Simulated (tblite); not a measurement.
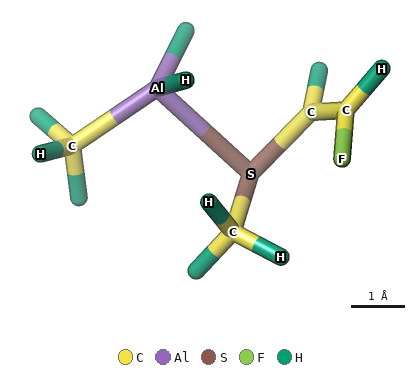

*The input geometry (stick view, seen at a tilt). Sticks mark near contacts.*

Bond lengths as drawn: Al–C 1.99 Å, Al–H 1.57 Å, Al–S 2.51 Å, C–C 1.32 Å, C–F 1.34 Å, C–H 1.08 to 1.10 Å and C–S 1.75 to 1.81 Å.

Run report: C₄H₁₀AlFS, frequency calculation

System: C₄H₁₀AlFS.
Method: GFN2-xTB harmonic vibrations, gas phase (tblite 0.8.0).

What the program printed
```
mode    cm-1     km/mol
  1     -13.3      1.84
  2      20.0      2.16
  3      66.2      1.05
  4     103.0      1.29
  5     117.0      1.61
  6     150.5      0.13
  7     168.4      2.65
  8     226.8      3.41
  9     244.5     11.94
 10     262.0      3.89
 11     321.5      4.13
 12     389.4      4.80
 13     483.3      1.80
 14     512.9     13.02
 15     590.1    147.87
 16     605.4     19.00
 17     622.4     17.55
 18     699.5     82.10
 19     720.9    107.05
 20     737.9    511.03
 21     753.9     38.16
 22     782.7    377.36
 23     819.4     13.92
 24     937.8      2.42
 25     954.2      3.19
 26    1029.6    124.50
 27    1200.7     19.48
 28    1260.4     36.21
 29    1311.1      1.92
 30    1329.0     16.58
 31    1421.9      9.17
 32    1438.4      7.83
 33    1459.3      0.24
 34    1466.0      2.08
 35    1652.2    320.76
 36    1674.3     34.79
 37    1690.2    245.44
 38    2894.9     45.86
 39    2899.6     47.42
 40    2914.3      5.34
 41    2984.2      1.14
 42    3050.9      0.93
 43    3063.6      0.18
 44    3073.7      5.45
 45    3094.1      0.62
```

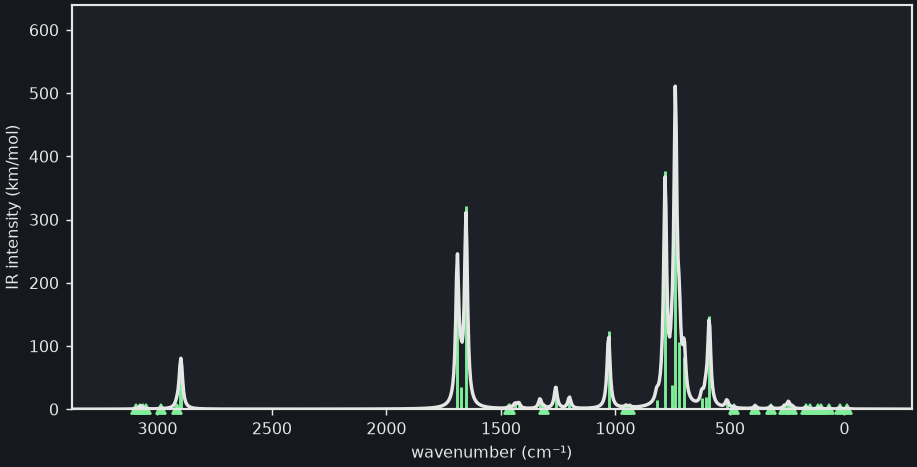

*Harmonic infrared spectrum, unscaled: sticks (degenerate modes added up, dark ones marked on the axis) with a Lorentzian envelope of 16 cm⁻¹ full width, scaled to the tallest stick; imaginary modes are drawn at negative wavenumbers.*

45 modes from 13i to 3094 cm⁻¹, 1 imaginary beyond 8i (13i cm⁻¹): not a clean minimum; so soft a mode can be a shallow saddle, an incomplete relaxation or noise of the force constants. The strongest line is at 738 cm⁻¹ (511 km/mol).

The run was set up as follows.

The input
```
{"job": {"kind": "ir", "xc": "GFN2-xTB", "basis": "xTB"}, "charge": 0, "multiplicity": 1}
C      2.762159     0.050434     0.173703
Al     1.086384    -1.025505     0.288212
S     -0.289757     0.140806    -1.459482
C     -0.447653     1.653519    -0.477017
C     -1.616264    -0.884245    -0.942129
C     -2.653996    -0.632115    -0.160856
F     -2.913142     0.550380     0.415729
H      2.835092     0.834475    -0.590950
H      3.601197    -0.630767    -0.021735
H      2.999865     0.534771     1.130112
H      0.903465    -2.414592    -0.410178
H      0.041006    -0.769138     1.432659
H     -0.335118     1.415542     0.580176
H     -1.406106     2.121300    -0.672272
H      0.356601     2.306884    -0.801611
H     -1.525015    -1.870812    -1.368506
H     -3.405716    -1.368906     0.082577
```

The first line tells a small driver script what to run in tblite; the rest is the geometry in Å.

Launch command:
```bash
OMP_NUM_THREADS=1 python <driver script> task.json out
```

Key numbers

```json
{"quantity": "outcome", "value": "converged"}
{"quantity": "total energy", "value": "−616.9775 eV"}
{"quantity": "zero-point energy", "value": "74.6210 kcal/mol"}
{"quantity": "hardware", "value": "1 CPU thread, shared host"}
{"quantity": "wall time", "value": "0.66 s"}
{"quantity": "peak memory", "value": "0.18 GiB"}
```

Hardware used: one thread of Arm Neoverse V1. The machine was shared with other jobs.
